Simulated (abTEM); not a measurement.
# CaS along [110]: contrast against defocus

CaS in the cubic space group Fm3̄m, a = 5.718 Å. Simulated picture (abTEM, multislice) for a parallel beam of 100 keV electrons through 16 Å of crystal, with a spherical aberration of −15 µm and a 35 mrad aperture. Underfocus counts as positive. On the right, the intensity at the marked columns in five pictures at separate settings of the focus.

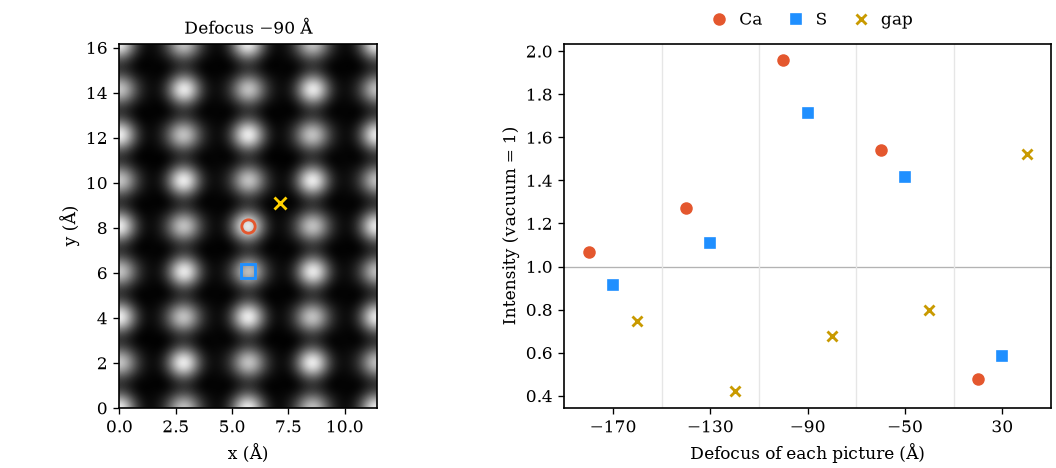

The Ca column is dark at a defocus of 30 Å (0.48 of the vacuum level) and bright at −90 Å (1.96). Whether atoms look dark or bright is a matter of focus, which is why such pictures are read beside a simulation. In the picture shown, the darkest of these places is the gap between the columns (0.68) and the brightest the Ca column (1.96).

The run (abTEM, HRTEM image, CaS) took 5.4 s on 1 thread of Arm Neoverse V1, shared host.
